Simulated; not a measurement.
## The 2H-MoS2 bilayer (2H stacking) under a gate

Wanted: Fermi level and gate voltage of the 2H-MoS2 bilayer (2H stacking) as it is charged.

Program: an electronic-structure code. Level of theory: plane-wave DFT, PBE-D3(BJ), built-in PAW, in the first sound run; inputs show where later runs differ. Results are calculated unless marked as measured.

### 1. The starting structure

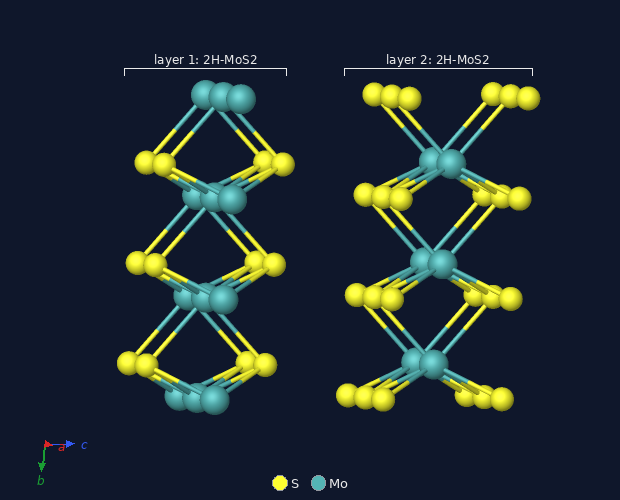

Start, viewed from the side, with the c axis across the page; sulfur yellow, molybdenum teal. 2×3×1 cells are drawn. Bonds to atoms that aren't drawn are left out. Some periodic images of atoms are drawn too.

The cell holds 6 atoms: 4 S and 2 Mo. Its edges and angles: a = 3.180 Å, b = 3.180 Å, c = 27.525 Å, α = 90.0°, β = 90.0°, γ = 120.0°. Regions: layer 1: 2H-MoS2, 3 atoms (2 S and 1 Mo); layer 2: 2H-MoS2, 3 atoms (2 S and 1 Mo). Vacuum lies along c.

### 2. Relaxation

The starting cell is a guess, so the in-plane lattice and the atoms are relaxed first, with the slab cut off from its images along the normal. The program lengthens the vector along the normal by itself, so c and the volume that it reports differ from the typed ones.

The input, input.yaml:

```yaml
crystal:
  lattice:
    - [3.18, 0.0, 0.0]
    - [-1.59, 2.753960784, 0.0]
    - [0.0, 0.0, 27.525195476]
  atoms:
    - { symbol: S, position: [0.3333333333, 0.6666666667, 0.3269731548] }
    - { symbol: Mo, position: [0.0, 0.0, 0.3862388145] }
    - { symbol: S, position: [0.3333333333, 0.6666666667, 0.4455044742] }
    - { symbol: S, position: [0.0, 0.0, 0.5544955258] }
    - { symbol: Mo, position: [0.3333333333, 0.6666666667, 0.6137611855] }
    - { symbol: S, position: [0.0, 0.0, 0.6730268452] }
  periodic: [true, true, false]
kpoints:
  mp_grid: { grid: [12, 12, 1] }
hamiltonian:
  xc: pbe
  dispersion: d3bj
scf:
  occupations: { method: fermi_dirac, width: 0.05 }
  convergence: { dr2_threshold: 1.0e-09 }
relax:
  f_tol: 0.004
  max_steps: 90
  cell: {}
output:
  write_potential: true
  write_density: true
  volumetric_format: npy
```

The run is started by

```console
dft run input.yaml --threads 8 --pin off --max-ram 12288MiB --backend cpu --events-out ev --progress --plain --runs-dir out
```

Numbers of over 12 decimals in the logs are rounded to 6 here.

Output:

```text
Warning: crystal.periodic: the lattice vector that does not repeat stood 0.000° off the slab's normal, 27.525 Å along it as the deck builds it. The run solves the slab on a vector along the normal, 42.850 Å long, with every atom where it was (on the deck's vector they left 18.00 Å outside them, and the widest stretch free of ions among them is 3.00 Å). A fractional position that the run reports is one of the run's ce [...]
Warning: relax.cell: scf.convergence.dr2_threshold = 1e-9 eV is looser than the 1.57383960337e-10 eV advised for a relaxation that steers and ends on the stress (1e-10 eV for each atom of the cell: 6, times the square of relax.cell.stress_2d_tol = 0.05 N/m over 19.5 Å (the atoms' height at the walk's start and 5 Å past either face), 2.561e-2 GPa, over a crystal's default 0.05). What an SCF threshold leaves in a stress goes as its square root, and in the free energy as the threshold itself, and one threshold admits the most on a small cell: [figures from the program's tests cut] Set scf.convergence.dr2_threshold to 1.57383960337e-10 eV or tighter. [rest of the remark cut]
crystal.periodic: the lattice vector that does not repeat stood 0.000° off the slab's normal, 27.525 Å along it as the deck builds it. The run solves the slab on a vector along the normal, 42.850 Å long, with every atom where it was (on the deck's vector they left 18.00 Å outside them, and the widest stretch free of ions among them is 3.00 Å). A fractional position that the run reports is one of the run's cell, which [...]
Engine: dft, aarch64-unknown-linux-gnu
Pseudopotentials: kind: paw
Pseudopotential: S, paw, valence charge 6, recommended cutoff 420 eV (normal), S.paw
Pseudopotential: Mo, paw, valence charge 14, recommended cutoff 420 eV (normal), Mo.paw
Functional definition: PBE
  parameter kappa = 0.804
  parameter beta = 0.066725
  exchange = pbe_x(kappa = kappa, mu = beta*pi^2/3)
  correlation = pbe_c(beta = beta)
Crystal: 6 atoms, lattice volume = 375.266 Å³
Basis set: ecut = 420 eV, 7367 PW (Γ), exchange–correlation on 48×48×576 points (8 copies of the dense FFT grid, shifted against one another)
Bands: 32, of which v1, the nominal top of the filled ones, is band 26 counted from 1 (25 counted from 0)
Symmetry: 12 space group operations
Space group: P-3m1 (ITA 164), of the structure as read, at distance tolerance 7.2e-5 Å
k-points: 19 of 144
Non-local potential: S, projectors of the file, l = 0: 2, l = 1: 2, l = 2: 2
Non-local potential: Mo, projectors of the file, l = 0: 3, l = 1: 2, l = 2: 2, l = 3: 1
PAW form: soft (Blöchl's): semilocal exchange-correlation on the pseudo side does not see the compensation charge
PAW one-centre angular grid: S, 110 points (default); XC on 64 Gauss nodes
PAW one-centre angular grid: Mo, 590 points (default); XC on 64 Gauss nodes
Initial density: superposition of atomic densities (neutral atoms: chi_scale 0, normalization atom), corrected by the library's trained network
Initial wavefunctions: pseudopotential atomic-orbital guess
Functional: x = pbe(κ = 0.804, μ = 0.219515), c = pbe(β = 0.066725)
SCF iter   1: F=—  HF=-13527.581310 eV  |F-HF|=—  |Δ(HF+E_count)|=         —  Δρ=3.16e-3  dr2=1.08e-1  ethr=1.77e-3  ⟨swp⟩=13.4  Hψ=4616  notcnv=0
preconditioner: auto → Resta (q_TF=auto, 1.963 Å⁻¹)  ε∞=3.4  [insulator: Δε(μ)=1.252 eV  Ē_g=7.455 eV  σ=0.050 eV  W_gap=1.00  n_scr=26 (ndim 8)  ℏωp=11.5 eV  f_vac=0.692  D(μ)=0.00/eV (n_scr^D=0)  ε∞_Penn≈3.4  vacuum switching on, ρ_ref=4.0e-3 e/Å³]
SCF iter   2: F=—  HF=-13527.595204 eV  |F-HF|=—  |Δ(HF+E_count)|=   1.39e-2  Δρ=2.50e-3  dr2=1.29e-1  ethr=2.07e-4  ⟨swp⟩=4.1  Hψ=1369  notcnv=0  defer=3
SCF iter   3: F=—  HF=-13527.585436 eV  |F-HF|=—  |Δ(HF+E_count)|=   9.77e-3  Δρ=1.45e-3  dr2=2.14e-3  ethr=2.07e-4  ⟨swp⟩=2.6  Hψ=980  notcnv=0  defer=3
SCF iter   4: F=—  HF=-13527.590023 eV  |F-HF|=—  |Δ(HF+E_count)|=   4.59e-3  Δρ=4.65e-4  dr2=1.66e-3  ethr=4.12e-6  ⟨swp⟩=3.2  Hψ=1390  notcnv=0  defer=3
SCF iter   5: F=—  HF=-13527.590031 eV  |F-HF|=—  |Δ(HF+E_count)|=   7.75e-6  Δρ=1.24e-4  dr2=2.06e-4  ethr=3.20e-6  ⟨swp⟩=2.9  Hψ=970  notcnv=0  defer=3
SCF iter   6: F=—  HF=-13527.590020 eV  |F-HF|=—  |Δ(HF+E_count)|=   1.09e-5  Δρ=4.91e-5  dr2=6.40e-6  ethr=3.96e-7  ⟨swp⟩=3.2  Hψ=1135  notcnv=0  defer=3
SCF iter   7: F=—  HF=-13527.589927 eV  |F-HF|=—  |Δ(HF+E_count)|=   9.29e-5  Δρ=1.63e-5  dr2=3.45e-6  ethr=1.23e-8  ⟨swp⟩=3.4  Hψ=1498  notcnv=0  defer=3
SCF iter   8: F=—  HF=-13527.589911 eV  |F-HF|=—  |Δ(HF+E_count)|=   1.61e-5  Δρ=7.43e-6  dr2=6.34e-7  ethr=6.64e-9  ⟨swp⟩=2.3  Hψ=913  notcnv=0  defer=3
SCF iter   9: F=—  HF=-13527.589911 eV  |F-HF|=—  |Δ(HF+E_count)|=   4.94e-8  Δρ=1.13e-6  dr2=4.02e-9  ethr=1.22e-9  ⟨swp⟩=2.8  Hψ=1187  notcnv=0  defer=3
SCF iter  10: F=—  HF=-13527.589911 eV  |F-HF|=—  |Δ(HF+E_count)|=  7.57e-10  Δρ=4.01e-7  dr2=1.34e-9  ethr=1.92e-12  ⟨swp⟩=13.6  Hψ=5725  notcnv=0
SCF iter  11: F=-13527.589911 eV  HF=-13527.589911 eV  |F-HF|=1.18e-10  |Δ(HF+E_count)|=  1.86e-10  Δρ=7.26e-8  dr2=6.13e-11  ethr=1.92e-12  ⟨swp⟩=10.4  Hψ=4342  notcnv=0
SCF 1 converged in 11 iterations: F = -13527.589911 eV  dr2 = 6.13e-11
  greatest PAW one-centre occupation: 0.998 electrons in one spin orbital (limit 2), on the Mo atom at site 4 (counted from 0), in its partial waves of l = 0
relax step   1: F+E_penalty+E_count = -13527.58991069 eV  Δ(F+E_penalty+E_count) = +0.000e0 eV  max|allowed force component| = 1.253e0 eV/Å  Δτ_max = 0.0000 Å  P = -7.663 N/m  Ω = 375.266 Å³  fix = [c, alpha, beta]  reactions: c -0.000 N/m  (11 SCF iters, accepted)
Crystal: 6 atoms, lattice volume = 374.060 Å³
Basis set: ecut = 420 eV, 7343 PW (Γ), exchange–correlation on 48×48×576 points (8 copies of the dense FFT grid, shifted against one another)
Initial density: handed on by an earlier stage of this run
Initial wavefunctions: those handed on with the density
iter 1 solved again at ethr=3.48e-4 eV; its pass at ethr=3.10e-3 eV (dr2=1.81e-1 eV) is discarded
SCF iter   1: F=—  HF=-13527.766040 eV  |F-HF|=—  |Δ(HF+E_count)|=         —  Δρ=7.52e-3  dr2=2.06e-1  ethr=3.48e-4  ⟨swp⟩=2.6  Hψ=4999  notcnv=0
eigensolver tolerance schedule calibrated: the retry pair's looser diagonalisation under-reported the residual by θ = 0.12 (0.13/decade); ethr = c·dr2/N_el runs at the constant in force after the calibration composes with the one it found (an armed cap, an earlier calibration), c = 5.9e-2
[...]
SCF iter   3: F=—  HF=-13527.789295 eV  |F-HF|=—  |Δ(HF+E_count)|=   1.68e-3  Δρ=3.14e-3  dr2=1.07e-1  ethr=1.89e-4  ⟨swp⟩=3.8  Hψ=1343  notcnv=0  defer=5
SCF iter   4: F=—  HF=-13527.781051 eV  |F-HF|=—  |Δ(HF+E_count)|=   8.24e-3  Δρ=7.81e-4  dr2=3.23e-3  ethr=1.89e-4  ⟨swp⟩=3.4  Hψ=1014  notcnv=0  defer=6
SCF iter   5: F=—  HF=-13527.780585 eV  |F-HF|=—  |Δ(HF+E_count)|=   4.67e-4  Δρ=4.93e-4  dr2=2.10e-3  ethr=6.22e-6  ⟨swp⟩=4.1  Hψ=1541  notcnv=0  defer=2
SCF iter   6: F=—  HF=-13527.780422 eV  |F-HF|=—  |Δ(HF+E_count)|=   1.63e-4  Δρ=1.28e-4  dr2=1.27e-4  ethr=4.04e-6  ⟨swp⟩=2.7  Hψ=977  notcnv=0  defer=2
SCF iter   7: F=—  HF=-13527.780422 eV  |F-HF|=—  |Δ(HF+E_count)|=   1.83e-8  Δρ=6.31e-5  dr2=1.98e-5  ethr=2.45e-7  ⟨swp⟩=3.5  Hψ=1370  notcnv=0  defer=2
SCF iter   8: F=—  HF=-13527.780410 eV  |F-HF|=—  |Δ(HF+E_count)|=   1.19e-5  Δρ=1.37e-5  dr2=9.71e-7  ethr=3.81e-8  ⟨swp⟩=3.3  Hψ=1303  notcnv=0  defer=2
SCF iter   9: F=—  HF=-13527.780386 eV  |F-HF|=—  |Δ(HF+E_count)|=   2.34e-5  Δρ=1.76e-6  dr2=1.62e-8  ethr=1.87e-9  ⟨swp⟩=3.2  Hψ=1389  notcnv=0  defer=2
SCF iter  10: F=—  HF=-13527.780386 eV  |F-HF|=—  |Δ(HF+E_count)|=   1.02e-8  Δρ=6.07e-7  dr2=1.38e-9  ethr=3.11e-11  ⟨swp⟩=3.7  Hψ=1523  notcnv=0  defer=2
SCF iter  11: F=-13527.780386 eV  HF=-13527.780386 eV  |F-HF|=2.91e-11  |Δ(HF+E_count)|=   1.47e-9  Δρ=8.65e-8  dr2=3.21e-11  ethr=1.92e-12  ⟨swp⟩=12.2  Hψ=5131  notcnv=0
SCF 3 converged in 11 iterations: F = -13527.780386 eV  dr2 = 3.21e-11
relax step   3: F+E_penalty+E_count = -13527.78038632 eV  Δ(F+E_penalty+E_count) = -5.275e-2 eV  max|allowed force component| = 2.173e-1 eV/Å  Δτ_max = 0.1800 Å  P = +0.399 N/m  Ω = 367.283 Å³  energy of the carried Pulay correction = +2.396e-4 eV  fix = [c, alpha, beta]  reactions: c +0.000 N/m  (11 SCF iters, accepted)
[...]
relax step   4: F+E_penalty+E_count = -13527.79857622 eV  Δ(F+E_penalty+E_count) = -1.819e-2 eV  max|allowed force component| = 2.910e-2 eV/Å  Δτ_max = 0.1462 Å  P = -0.095 N/m  Ω = 368.493 Å³  energy of the carried Pulay correction = +2.030e-4 eV  fix = [c, alpha, beta]  reactions: c -0.000 N/m  (10 SCF iters, accepted)
[...]
relax step   5: F+E_penalty+E_count = -13527.79977468 eV  Δ(F+E_penalty+E_count) = -1.198e-3 eV  max|allowed force component| = 5.863e-3 eV/Å  Δτ_max = 0.0304 Å  P = +0.010 N/m  Ω = 368.582 Å³  energy of the carried Pulay correction = +2.003e-4 eV  fix = [c, alpha, beta]  reactions: c +0.000 N/m  (10 SCF iters, accepted)
[...]
relax step   6: F+E_penalty+E_count = -13527.79980923 eV  Δ(F+E_penalty+E_count) = -3.456e-5 eV  max|allowed force component| = 6.251e-4 eV/Å  Δτ_max = 0.0054 Å  P = -0.009 N/m  Ω = 368.631 Å³  energy of the carried Pulay correction = +1.988e-4 eV  fix = [c, alpha, beta]  reactions: c -0.000 N/m  (9 SCF iters, accepted)
Initial wavefunctions: pseudopotential atomic-orbital guess (no wavefunctions were taken with the density)
iter 1 solved again at ethr=8.54e-8 eV; its pass at ethr=3.10e-3 eV (dr2=4.44e-5 eV) is discarded
SCF iter   1: F=—  HF=-13527.799638 eV  |F-HF|=—  |Δ(HF+E_count)|=         —  Δρ=1.36e-5  dr2=1.04e-7  ethr=8.54e-8  ⟨swp⟩=6.5  Hψ=8055  notcnv=0
preconditioner: auto → Resta (q_TF=auto, 1.968 Å⁻¹)  ε∞=3.2  [insulator: Δε(μ)=1.211 eV  Ē_g=7.792 eV  σ=0.050 eV  W_gap=1.00  n_scr=26 (ndim 8)  ℏωp=11.6 eV  f_vac=0.700  D(μ)=0.00/eV (n_scr^D=0)  ε∞_Penn≈3.2  vacuum switching on, ρ_ref=4.4e-3 e/Å³]
SCF iter   2: F=—  HF=-13527.799599 eV  |F-HF|=—  |Δ(HF+E_count)|=   3.98e-5  Δρ=6.47e-6  dr2=2.43e-8  ethr=1.99e-10  ⟨swp⟩=3.9  Hψ=1870  notcnv=0
SCF iter   3: F=—  HF=-13527.799599 eV  |F-HF|=—  |Δ(HF+E_count)|=   2.01e-8  Δρ=2.02e-6  dr2=2.56e-8  ethr=4.67e-11  ⟨swp⟩=2.9  Hψ=1296  notcnv=0
SCF iter   4: F=—  HF=-13527.799599 eV  |F-HF|=—  |Δ(HF+E_count)|=   1.75e-9  Δρ=6.85e-7  dr2=1.11e-9  ethr=4.67e-11  ⟨swp⟩=2.9  Hψ=987  notcnv=0
SCF iter   5: F=-13527.799599 eV  HF=-13527.799599 eV  |F-HF|=2.33e-10  |Δ(HF+E_count)|=  3.75e-10  Δρ=1.89e-7  dr2=6.84e-11  ethr=1.92e-12  ⟨swp⟩=14.5  Hψ=5264  notcnv=0
SCF 7 converged in 5 iterations: F = -13527.799599 eV  dr2 = 6.84e-11
relax step   7: F+E_penalty+E_count = -13527.79959859 eV  Δ(F+E_penalty+E_count) = +2.106e-4 eV  max|allowed force component| = 6.206e-4 eV/Å  Δτ_max = 0.0000 Å  P = -0.007 N/m  Ω = 368.631 Å³  fix = [c, alpha, beta]  reactions: c -0.000 N/m  stress off target by 6.91e-3 N/m on what of the cell is left free  SCF on the basis re-selected at this cell (its energy is not comparable with the rows above)  (5 SCF iters)
basis re-selected at this cell: Δ(F+E_penalty+E_count) = +2.106e-4 eV, ΔP = +0.002 N/m vs the last step (what re-selecting the basis moved, of the pressure what is left beyond the Pulay correction that the steps carried, after the strain that the cell walked since its last selection, with what the two solves' SCF thresholds leave and, on support functions, any second-order correction that the steps lacked; it is no m [...]
SCF converged after 5 iterations
Free energy (F): -13527.799599 eV
Harris-Foulkes:  -13527.799599 eV  (|F-HF|=2.33e-10)
Internal energy: -13527.799598 eV  (E = F + TS)
E sigma→0 (E₀):  -13527.799598 eV
Entropy (-TS):   -0.000000 eV (-0.000 meV/atom)
Fermi energy:    -4.866125 eV
--- Per-component energies (eV) ---
  E_band       = -1152.434703
  E_kinetic    = 1313.415524
  E_local      = -201712.367199  (includes V_loc(G=0)·N_el)
  E_nonlocal   = 398.408910
  E_hartree    = 99982.809227
  E_xc         = -757.545381
  E_vxc        = -810.724896  (∫ρ·V_xc dr)
  E_paw        = -8803.142542  (= ΣΔE_a)
  E_vpaw       = -306.785285  (= ΣTr[D̂ρ^β])
  E_aug_tail   = 0.000080  (compensation charges beyond the density's cutoff)
  E_ewald      = 96052.873817
  E_disp       = -2.252034  (pairwise vdW)
  E_smearing   = -0.000000  (= −TS)
  E_closure    = 0.000000  (closes the sum)
  Σ components = -13527.799599   (vs F -13527.799599, Δ=0.00e0)
--- Forces (eV/Å), atoms counted from 1 ---
  atom   1  S      0.00000000    -0.00000000     0.00007543
  atom   2  Mo     0.00000000    -0.00000000     0.00062060
  atom   3  S      0.00000000    -0.00000000    -0.00012638
  atom   4  S     -0.00000000     0.00000000     0.00012638
  atom   5  Mo    -0.00000000     0.00000000    -0.00062060
  atom   6  S     -0.00000000     0.00000000    -0.00007543
  max |Σ_I F_I| component: 9.25e-18 eV/Å
--- 2D stress c σ (N/m, compression-positive) ---
       -0.006914       0.000000       0.000000
        0.000000      -0.006914      -0.000000
        0.000000      -0.000000      -0.000000
  P = ½ c Tr σ = -0.0069 N/m
--- Band table (eV; the first three rows and the last of 19) ---
  k-point 0: bands = [... 22 lower, -7.3622, -7.2075, -6.1877, -5.4246, -3.1042, -3.1042, -3.0806, -3.0806, ... 2 higher]
  k-point 1: bands = [... 22 lower, -7.2348, -6.8492, -6.2021, -5.5768, -3.2223, -3.2082, -3.1302, -3.0771, ... 2 higher]
  k-point 2: bands = [... 22 lower, -7.2089, -6.7955, -6.3405, -6.0678, -3.6765, -3.4502, -3.3217, -3.3088, ... 2 higher]
  k-point 18: bands = [... 22 lower, -8.0704, -8.0704, -5.9822, -5.8823, -4.1396, -4.1396, -3.2104, -2.6210, ... 2 higher]
  the weakly bound empty levels are not read free of the cell's end (no_gap_told)
--- Relaxed structure (6 steps of the walk, 6 accepted, 1 SCFs on fresh bases) ---
  F+E_penalty+E_count = -13527.79959859 eV   max|allowed force component| = 6.206e-4 eV/Å   (the final SCF, on the basis selected at the relaxed cell)
  cell:  # Å, volume = 368.6305 Å³
    - [3.151759, 0, 0]
    - [-1.575879, 2.729503, 0]
    - [0, 0, 42.850391]
  atoms:
    - { symbol: S, position: [0.333333, 0.666667, 0.213888] }
    - { symbol: Mo, position: [-2.9386734413368294e-17, -5.4147539565004454e-17, 0.250471] }
    - { symbol: S, position: [0.333333, 0.666667, 0.287018] }
    - { symbol: S, position: [-3.031194718499636e-17, -5.599796510826064e-17, 0.355338] }
    - { symbol: Mo, position: [0.333333, 0.666667, 0.391885] }
    - { symbol: S, position: [-3.11784793658279e-17, -5.773102946992377e-17, 0.428468] }
```

Run time: 17 s. Hardware: 8 threads of Arm Neoverse V2, shared host; peak memory 1.1 GiB.

Relaxation path:

| step | energy less that of the first step (eV) | largest force component (eV/Å) | volume (Å³) |
| --- | --- | --- | --- |
| 1 | 0.0000 | 1.2534 | 375.27 |
| 2 | -0.1377 | 0.8107 | 374.06 |
| 3 | -0.1905 | 0.2173 | 367.28 |
| 4 | -0.2087 | 0.0291 | 368.49 |
| 5 | -0.2099 | 0.0059 | 368.58 |
| 6 | -0.2099 | 0.0006 | 368.63 |
| 7* | -0.2097 | 0.0006 | 368.63 |

Relaxation steps marked * repeat the geometry before them on a plane-wave basis chosen anew for their cell, so energy and pressure can jump there.

Forces are held to the 12 operations that the run works with; a distortion that breaks them can't arise in this run.

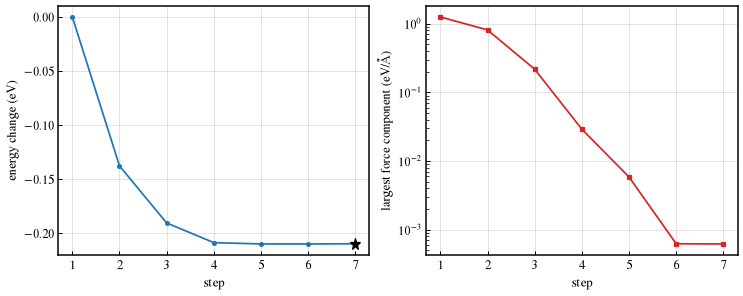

Energy and largest force along the relaxation. Stars mark steps on a basis chosen anew.

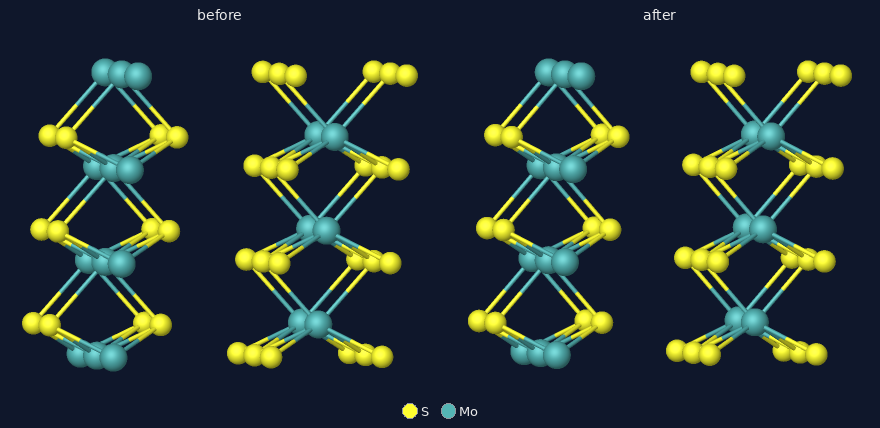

The structure before and after the relaxation, drawn at the same scale. Bonds to atoms that aren't drawn are left out.

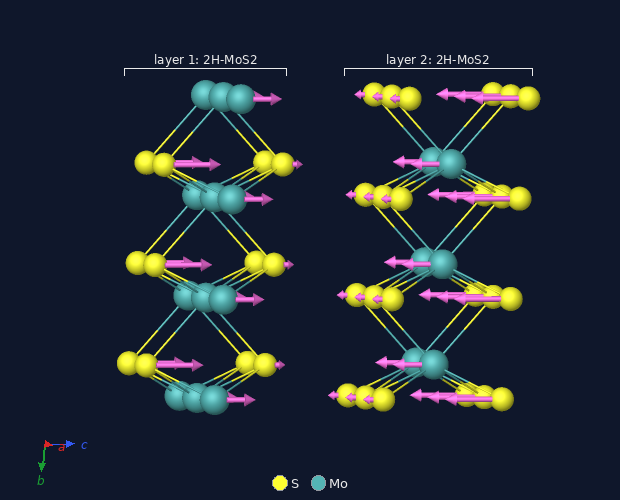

Displacements in the relaxation, exaggerated, measured against the changing cell; the longest in the cell stands for 0.17 Å. Bonds to atoms that aren't drawn are left out. 2×3×1 cells are drawn. Some periodic images of atoms are drawn too.

| cell as run | before | after | change |
| --- | --- | --- | --- |
| a (Å) | 3.180 | 3.152 | -0.9 % |
| b (Å) | 3.180 | 3.152 | -0.9 % |

The atoms that moved most (Å, along periodic axes as changes of fractional coordinates times the final cell, across vacuum about the mean position):

| atom | dx | dy | dz | length |
| --- | --- | --- | --- | --- |
| S6 | 0.000 | 0.000 | -0.165 | 0.165 |
| S1 | 0.000 | 0.000 | 0.165 | 0.165 |
| Mo2 | 0.000 | 0.000 | 0.101 | 0.101 |
| Mo5 | 0.000 | 0.000 | -0.101 | 0.101 |
| S4 | 0.000 | 0.000 | -0.036 | 0.036 |
| S3 | 0.000 | 0.000 | 0.036 | 0.036 |

The relaxed structure:

```xyz
6
Lattice="3.1518 0.0000 0.0000 -1.5759 2.7295 0.0000 0.0000 0.0000 42.8504" Properties=species:S:1:pos:R:3
S     0.0000    1.8197    9.1652
Mo    0.0000    0.0000   10.7328
S     0.0000    1.8197   12.2988
S     0.0000    0.0000   15.2264
Mo    0.0000    1.8197   16.7924
S     0.0000    0.0000   18.3600
```

The lattice constant a goes from 3.180 to 3.152 Å.

(Continued in part 2 of 4.)

[Logs are printed without paths, hosts, clocks, repeated set-up lines and the standing remarks that a program may print on its own settings, such as how far it seeks lower states.]

[Hosts, paths, dates, database ids (printed as entryN), source tags and the programs' standing remarks are cut or masked in the printed files.]

[Maps of the electrostatic potential energy from the program leave out the sawtooth potential of an applied field or a dipole correction, so their vacuum need not be flat; planar profiles and work functions include it.]
